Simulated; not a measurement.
# Single-point calculation of Ga3As

The run: single-point calculation of Ga3As (P6₃/mmc, 8 atoms in the cell). Method and program: DFT, r2SCAN, plane waves, PAW (unnamed code).

The structure was made by swapping elements on the sites of another compound; it need not be a known phase.

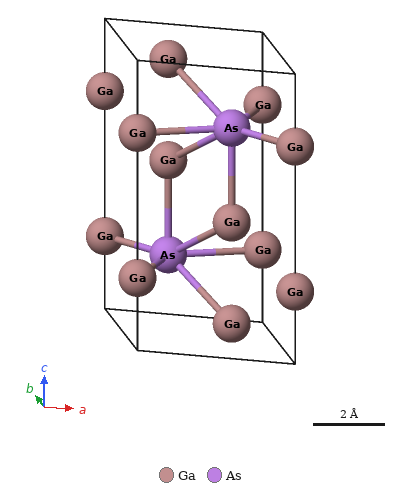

Figure 1. The structure (ball-and-stick view of the cell of the calculation, seen slightly off an axis).

The input:
```yaml
crystal:
  lattice:
    - [4.703457867, 0.0, 0.0]
    - [-2.3517289335, 4.0733139984, 0.0]
    - [0.0, 0.0, 8.482117375]
  atoms:
    - { symbol: Ga, position: [0.0, 0.0, 0.25] }
    - { symbol: Ga, position: [0.0, 0.0, 0.75] }
    - { symbol: Ga, position: [0.3333333333, 0.6666666667, 0.5755735372] }
    - { symbol: Ga, position: [0.6666666667, 0.3333333333, 0.0755735372] }
    - { symbol: Ga, position: [0.3333333333, 0.6666666667, 0.9244264628] }
    - { symbol: Ga, position: [0.6666666667, 0.3333333333, 0.4244264628] }
    - { symbol: As, position: [0.3333333333, 0.6666666667, 0.25] }
    - { symbol: As, position: [0.6666666667, 0.3333333333, 0.75] }
basis:
  ecutrho_ratio: 9
kpoints:
  mp_grid: { grid: [12, 12, 6] }
hamiltonian:
  xc: r2scan
  pseudopotentials: { kind: paw, source: jth }
scf:
  occupations: { method: gaussian, width: 0.1 }
  eigensolver: { kind: davidson }
output:
  forces: true
  eigenvalues: true
  stress: true
```

Hardware: 1 thread of Arm Neoverse V2, 24 GiB of memory available, shared host.

Command:
```bash
dft run input.yaml --threads 1 --pin off --max-ram 3072MiB --backend cpu --events-out ev --progress --plain --runs-dir out
```

The program's output:
```
Warning: [file] the checks of this Ga dataset prove no rule for summing its radial tables, as where they were carried onto another mesh than they were made on, and Gregory's rule is taken, under which a leading mesh point left out moves its sums only by what lay on the interval it spanned. That does not make them correct, and they differ from Quantum ESPRESSO's on this file; a re-export a fraction of a mesh step off can move them. hamiltonian.pseudopotentials.radial_quadrature: simpson_from_first_knot sums it by `pw.x`'s rule; on a PAW file no value gives `pw.x`'s numbers. What more to know: hamiltonian.pseudopotentials.radial_quadrature, in the input reference
Warning: [file] the checks of this As dataset prove no rule for summing its radial tables, as where they were carried onto another mesh than they were made on, and Gregory's rule is taken, under which a leading mesh point left out moves its sums only by what lay on the interval it spanned. That does not make them correct, and they differ from Quantum ESPRESSO's on this file; a re-export a fraction of a mesh step off can move them. hamiltonian.pseudopotentials.radial_quadrature: simpson_from_first_knot sums it by `pw.x`'s rule; on a PAW file no value gives `pw.x`'s numbers. What more to know: hamiltonian.pseudopotentials.radial_quadrature, in the input reference
Engine: dft, aarch64-unknown-linux-gnu
Pseudopotentials: kind: paw
Pseudopotential: Ga, paw, valence charge 13, recommended cutoff 3600 eV (normal), Ga.paw
Pseudopotential: As, paw, valence charge 15, recommended cutoff 1350 eV (normal), As.paw
Functional definition: r2SCAN
  parameter k0 = 0.174
  parameter k1 = 0.065
  parameter a1 = 4.9479
  exchange = r2scan_x(k0 = k0, k1 = k1, a1 = a1)
  correlation = r2scan_c
Error: memory limit exceeded: the `cold-start seed` phase needs 13.33 GiB against the run's memory maximum of 3.00 GiB; largest carriers: ion tables 6.30 GiB, wavefunctions 5.87 GiB, plane-wave basis 0.56 GiB, unmodelled-tail allowance 0.28 GiB, fft grid 0.12 GiB; this run sums exchange and correlation above basis.xc_grid: 1 (its plan line states the level, which a resume's fixed deck keeps): xc box scratch, where this phase holds it, is freed by typing basis.xc_grid: 1 where that is served, the dense box, on which forces and the stress change with where the atoms sit on the grid; above 1 it holds sets of fields, each of the dense FFT grid's size, one where xc_sum_sets_ram_shed is told, and more where that grid is small for the threads, which a lower --threads can ease, or where more sets divide its points along the first axis more evenly among the threads; basis.xc_grid: 2 can take less where it holds more than four sets; beside a kernel that the sum folds it holds no such fields, which stand under nonlocal-correlation fold; on files that bring a core charge a lower level frees more under converged xc re-evaluation or converged xc re-evaluation excess, where this phase holds it, and far more under ion tables or, behind the SCF, source scf tables, which hold that charge on the exchange–correlation grid, the cube of the level in points for each point of the dense grid (where the key is left out runs that use forces, runs that use the stress, dielectric runs by a finite field, finite-displacement phonons, runs of phonons.displacement_patterns under a GGA or a meta-GGA, phonons by method: dfpt, dielectric runs by the response, runs on support functions, runs on PAW files under a meta-GGA or a hybrid on one, runs at kind: all_electron or under a hybrid on a GGA, runs under a text's formulas of a gradient, and runs on PAW files that evaluate rPW86 or Becke's exchange or LYP's correlation can take a finer level, which can go by the root key accuracy; a number is taken as typed; a frozen pass over a finer state takes that state's level too); a lower level also moves a phonon response's frequencies, a U that a linear-response series measures and a field's Born charges, by the response (dielectric, § Limitations, in the input reference) or by a finite field; with basis.ecutrho_ratio left out a phonons.method: dfpt run under a GGA can take a denser grid at level 1, and more memory; under checkpoint.post_process_only, output.atomic_orbital_hamiltonian's pass stands at its saved state's level: that level is lowered only in the run that saves the state, and a lower --threads takes less chiefly on a dense grid that is small for the threads; a later phase of this entry needs more than this one; a spill directory would not be enough: with 76 of 76 wavefunction blocks spilled the largest phase would still need 18.61 GiB
with nothing else changed it takes a maximum of at least 13.34 GiB, with nothing to spare, and 14.67 GiB leaves up to a tenth: --max-ram 14.67GiB where that set the maximum, else more of the term that did, and with no share typed, where 14.67 GiB is over 0.88 of the host's memory or its container's limit, a share of 0.88 or more that holds the maximum too (--max-ram-frac F), where one does; The budget is ten elevenths of this run's memory maximum, which was set by `override`, `--max-ram`. Only more of that lifts it, as far as the next of its terms, where there is one: `probe`, the memory found free on the host or within its container's limit (plus what this process already holds); `hard-limit-fraction`, `--max-ram-frac`'s share of the host's memory or its container's limit, at most the whole. Or run on fewer --threads (every phase holds memory for each worker), or reduce the deck (k-points, bands, cutoff, basis.xc_grid; a resume cannot: its deck is fixed); --dry-run prints the memory plan (there is none under scf.eigensolver.kind: dense, nor of a phonons: deck that is refused for the q-mesh of its integrals; under relax.cell it leaves out what runs after the relaxation; the manual's page Python interface lists what else it leaves out, under The engine at run.memory_plan())
```

What the run reported:

- outcome: refused by the program
- space group (tolerance 0.01 Å): P6₃/mmc (194)

Settings chosen away from the usual ones: scf.eigensolver.kind set to davidson; hamiltonian.pseudopotentials set to {"kind": "paw", "source": "jth"}; basis.ecutrho_ratio set to 9; basis.ecutwfc removed. The program refused the input: “memory limit exceeded: the `cold-start seed` phase needs 13.33 GiB against the run's memory maximum of 3.00 GiB; largest carriers: ion tables 6.30 GiB, wavefunctions 5.87 GiB, plane-wave basis 0.56 GiB, unmodelled-tail allowance 0.28 GiB, fft grid 0.12 GiB …”
